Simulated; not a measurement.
CH₃GaO

```xyz
6

C    -0.7967   -0.0823   -0.6976
Ga    0.7254   -0.0090    0.5086
O     2.0281    0.0537    1.5410
H    -1.7275   -0.1898   -0.1086
H    -0.6860   -0.9491   -1.3768
H    -0.8401    0.8505   -1.2917
```

Geometry: PBE-D3(BJ)/def2-SVP.

Theory: isolated molecule in a Gaussian basis; Kohn-Sham density functional theory, functional PBE0.

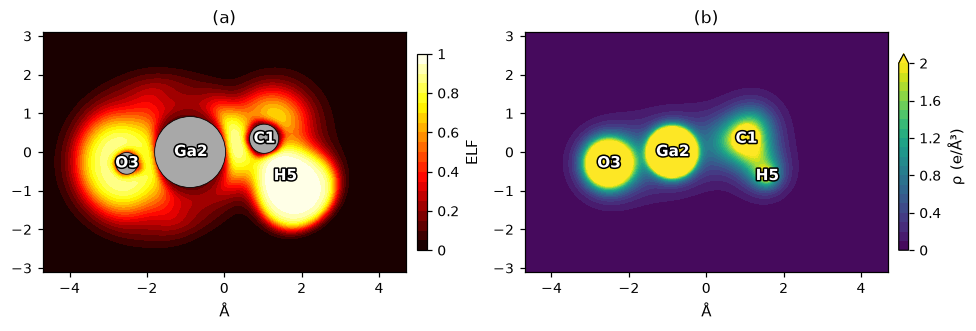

Figure 1. (a) ELF; (b) total electron density on the plane of atoms Ga2, C1 and H5. Grey discs cover the atomic cores in the ELF map.

Q: What does the map show?

A:
- Atoms in the plane: C, Ga, O and H.
- Ga–O (1.66 Å): ρ at the midpoint is about 1.2 e/Å³; the ELF peaks at about 0.75 in the valence shell of O, 0.5 Å from its nucleus, and is about 0.25 at the midpoint.
- C–Ga (1.94 Å): ρ at the midpoint is about 0.82 e/Å³; the ELF peaks at about 0.90 in the valence shell of C, 0.7 Å from its nucleus, and is about 0.60 at the midpoint.
- C–H (1.11 Å): the density is about 1.9 e/Å³ at the midpoint; the ELF climbs to about 1 towards the hydrogen, as it does in any bond to H; an ordinary covalent bond to hydrogen.
- The ELF also peaks beside O3, away from the bonds: lone-pair regions.

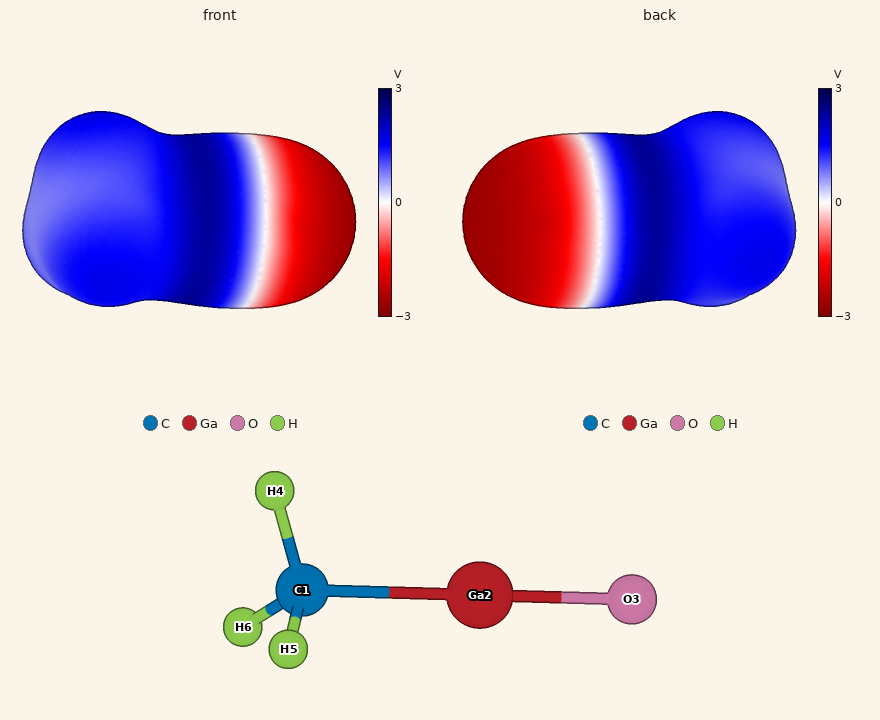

Figure 2. The electrostatic potential painted on the density surface at 0.002 e/bohr³, seen from the front and from behind; the colour scale runs from red (negative) to blue (positive). The bare structure is drawn below in the same view.

Q: Which sites attract a positive test charge, and which a negative one?

A: A positive charge is drawn to the negative regions and a negative charge to the positive ones. The most negative region (about −2.6 V) lies over O3, the most positive (about +2.4 V) over Ga2. O3 is a likely acceptor of a hydrogen bond.

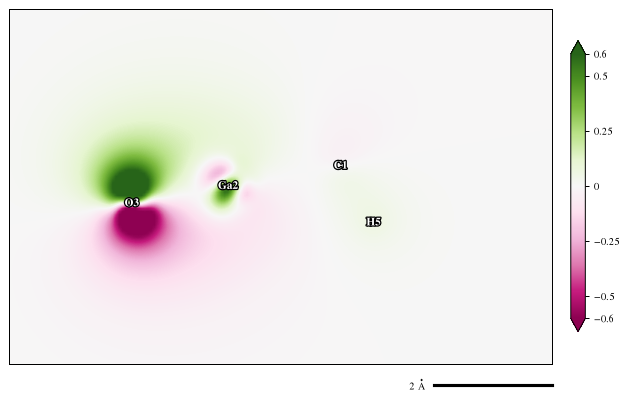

Figure 3. The HOMO on the plane of atoms Ga2, C1 and H5 (values in Å⁻³ᐟ²; the overall sign is arbitrary).

Q: Where does this orbital lie, and at what energy?

A: Its weight (Hirshfeld) is mainly on O3 (about 80 %) and Ga2 (about 20 %). It is one of a degenerate set, so its orientation is arbitrary. Its energy is −7.35 eV.

Time and hardware: the run behind this (6 atoms in its input) took 11 s on one thread of Intel Xeon at 2.5 GHz (Skylake/Cascade Lake). Command: `dft run input.yaml --threads 1 --pin off --max-ram 2610MiB --events-out events.jsonl --progress --plain --runs-dir runs`. The host was shared, and the program was a development build.
